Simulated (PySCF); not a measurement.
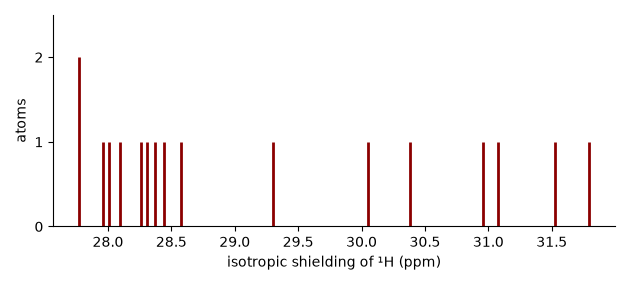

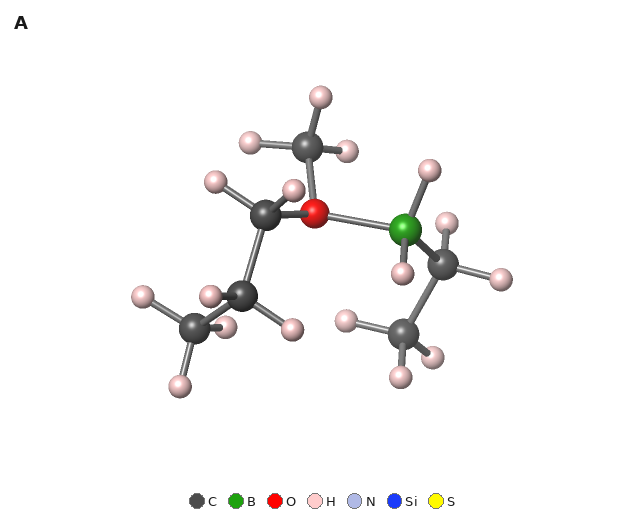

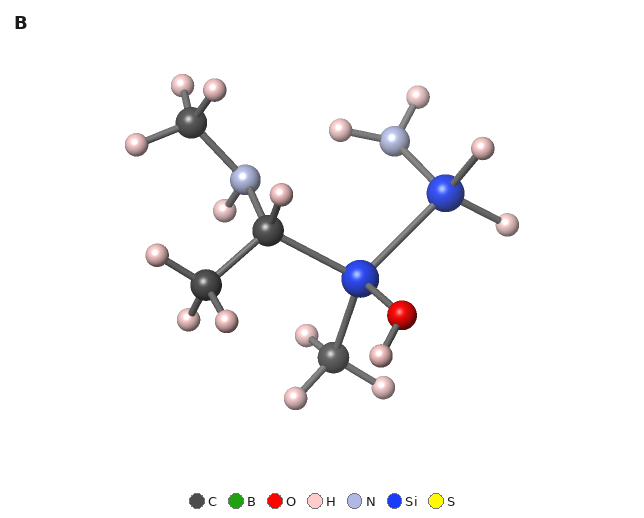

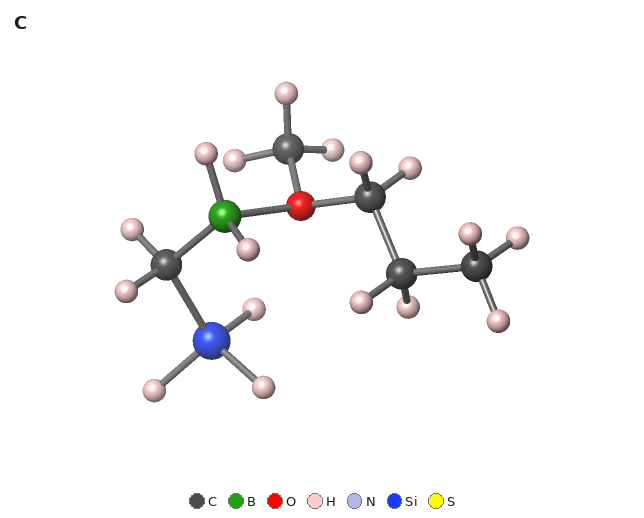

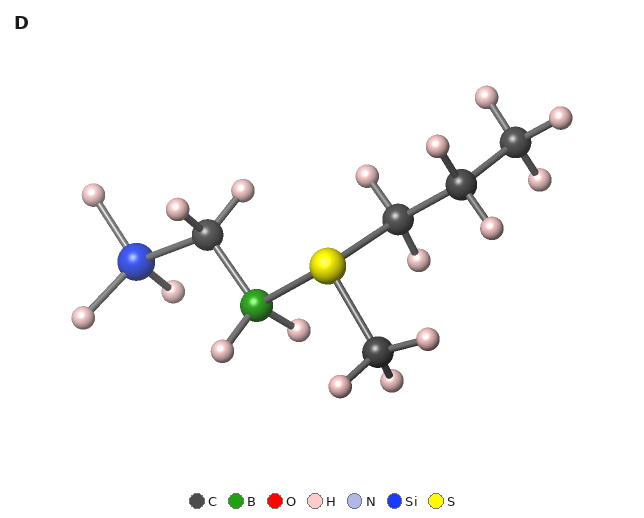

The sticks are computed shieldings of one of the molecules, for one fixed geometry (GFN2-xTB) with near-equal lines merged to their mean. Low shielding means a high chemical shift. Method: GIAO PBE0/pcSseg-1 NMR shielding, non-relativistic, gas phase (PySCF 2.14.0).

> Which molecule gives this pattern?

C, `CCC[O+](C)[BH2-]C[SiH3]`. Its 17 H atoms give lines at 27.77 (2 atoms), 27.96, 28.01, 28.09, 28.26, 28.31, 28.37, 28.44, 28.57, 29.30, 30.05, 30.38, 30.96, 31.07, 31.52, 31.79 ppm.

The geometry is semi-empirical. Around B, Si such bond lengths and angles can be off by a tenth of an ångström or more and by several degrees, and values that hang on the shape move with them.

Time and hardware: 4 timed runs behind this (PBE0/pcSseg-1 NMR shielding; inputs of 25 atoms) took 90 s to 1.9 min of wall time each, on one thread of Arm Neoverse N1. The hosts were shared with other jobs.
